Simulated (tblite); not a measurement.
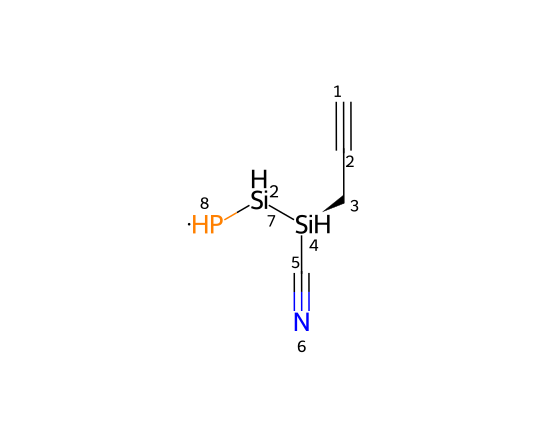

A structural formula, with wedges where it has stereocentres; small numbers name the atoms. The configuration is that of a computed structure (GFN2-xTB).

What are the Cahn–Ingold–Prelog descriptors?

Si4: S.

Give a SMILES with the stereochemistry.

C#CC[Si@@H](C#N)[SiH2][PH]

Time and hardware: the GFN2-xTB harmonic vibrations run behind this (15 atoms in its input) took 0.73 s of wall time on one thread of Arm Neoverse V1, with a peak memory of 0.18 GiB. The host was shared, so the time is rough.
